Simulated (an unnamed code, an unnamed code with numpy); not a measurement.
## ZnS (6H polytype, cell built by hand): Seebeck coefficient, 900 K against p-type doping, fitted and tested on a withheld row

System: ZnS (6H polytype, cell built by hand), 6 Zn and 6 S in the cell, space group P6_3mc. Cell as run: a = 3.810, b = 3.810, c = 18.692 Å, angles 90.0, 90.0, 120.0°, 12 atoms. From the study “Carriers in ZnS (6H polytype, cell built by hand)”.

Method: DFT r2SCAN, scalar-relativistic, plane waves, PAW; PAW set soft_1 (unnamed code). Settings shared by all rows: cutoff 500 eV. Semilocal functionals usually give gaps that are too small, and light masses that are too light along with them. The cell was built by hand with ideal stacking and relaxed free-standing, without a substrate.

Boltzmann transport in rigid bands with a constant relaxation time, without phonon drag. Mean of the diagonal.

The table, with one value held back:

| p-type doping (cm⁻³) | Seebeck coefficient, 900 K (μV/K) |
| --- | --- |
| 1.000e17 | 909.0 |
| 1.000e18 | 710.6 |
| 3.000e18 | 616.0 |
| 1.000e19 | 512.5 |
| 3.000e19 | 418.3 |
| 1.000e20 | 316.5 |
| 3.000e20 | ? |
| 1.000e21 | 142.7 |

Choose a law, fit it, and give the withheld Seebeck coefficient, 900 K (p-type doping = 3.000e20 cm⁻³).

**Law.** For a non-degenerate semiconductor the Seebeck coefficient moves by (k/e) ln 10 = 198 μV/K for each decade of carriers, a straight line in log10 n. Only rows with |S| over 200 μV/K (a picked bound, near the onset of degeneracy) and past any maximum of |S| are used. In symbols, S = c0 + c1 log10 n, with Seebeck coefficient, 900 K in μV/K.

**Fit.** Least squares on 6 rows: the means are 18.659 for log10 n and 580.483 for the value; the sums about the means are Sxx = 5.80337 and Sxy = -1147.07. So c1 = Sxy/Sxx = -197.656 and c0 = 580.483 − c1 × 18.659 = 4268.54.

| p-type doping (cm⁻³) | log10 n | computed | fit | computed − fit |
| --- | --- | --- | --- | --- |
| 1.000e17 | 17 | 909.0 | 908.39 | 0.61 |
| 1.000e18 | 18 | 710.6 | 710.73 | -0.13 |
| 3.000e18 | 18.477 | 616.0 | 616.45 | -0.45 |
| 1.000e19 | 19 | 512.5 | 513.08 | -0.58 |
| 3.000e19 | 19.477 | 418.3 | 418.79 | -0.49 |
| 1.000e20 | 20 | 316.5 | 315.42 | 1.08 |

The slope is -198 μV/K a decade, 100 % of the non-degenerate 198.

**Prediction.** At p-type doping = 3.000e20 cm⁻³, log10 n = 20.477, so the law predicts 221.14 μV/K. The computed value is 227.4 μV/K, 6.26 above the prediction (2.8 % of it). The row lies beyond the fitted rows, so this is an extrapolation. The miss is 10 times the rms residual of the fit, 0.62.

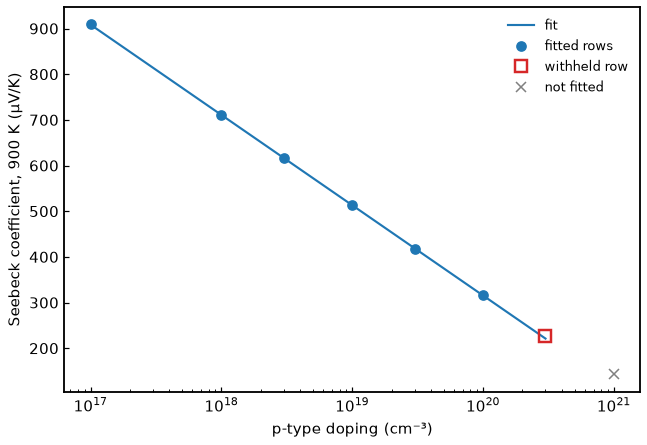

The rows, the fitted law and the withheld row.

Wall times in the study that this comes from, which may hold more runs than are used here (unnamed code, r2SCAN, ZnS, 12 atoms, k-mesh 6×6×1, cutoff 500 eV), all on 4 threads of Intel Xeon at 2.50GHz (Skylake/Cascade Lake), shared host:

| run | dense mesh | runs | wall time |
| --- | --- | --- | --- |
| SCF | – | 1 | 39 s |
| cell relaxation | – | 2 | 2 to 2.5 min each |
| SCF, dense-mesh levels and bands, from a saved state | 12×12×2 | 1 | 2.3 min |
| SCF and states at listed k-points, from a saved state | – | 1 | 3.2 min |

Each time is that of one step. Some steps read the files of earlier runs, which need not all be listed here.

[Hosts, paths, dates, database ids (printed as entryN), source tags and the programs' standing remarks are cut or masked in the printed files.]
